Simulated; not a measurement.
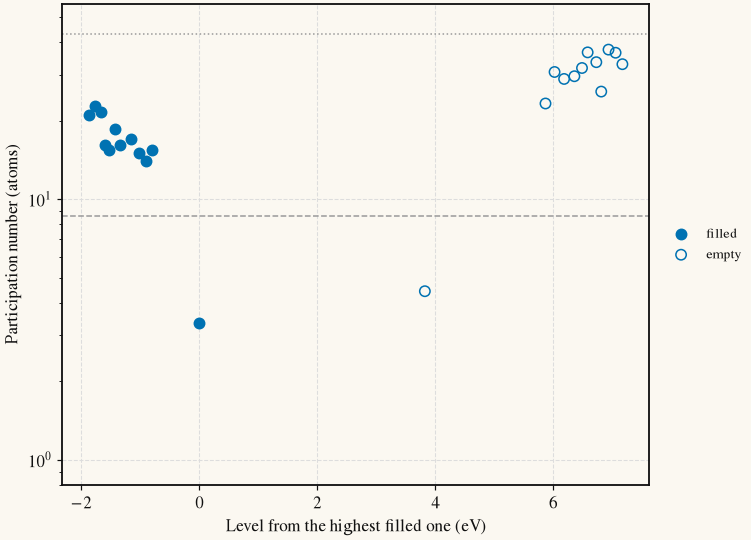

Levels near the gap of a 43-atom cell against the number of atoms over which each spreads (dotted: all atoms; dashed: a fifth of them). Host Si₃N₄ with Li on a site of Si and interstitial Si.

Calculation on Si₁₈LiN₂₄ (defect cell), 43 atoms in the cell, cell charge +1 e.

Method: DFT, HSE06, PAW, plane waves, one k point, (0.25, 0.25, 0.25), 420 eV cutoff.

> Which of these levels are localised (under the dashed line)?

2 of the 24 levels shown spread over less than a fifth of the cell: 0.00 eV (filled, over about 3 atoms, mostly N) and 3.83 eV (empty, over about 4 atoms, mostly Si).

> How far apart are the highest filled and the lowest empty level?

The lowest empty level lies 3.83 eV above the highest filled one.

One k point in a finite cell, so levels carry errors of tenths of an eV.

Run time: a run of the HSE06 single point behind this (43 atoms in its input) took 7.5 s of wall time on one NVIDIA GB300 GPU, with 8 threads of Arm Neoverse V2. The host was shared, so the time is rough. The program was a development build.
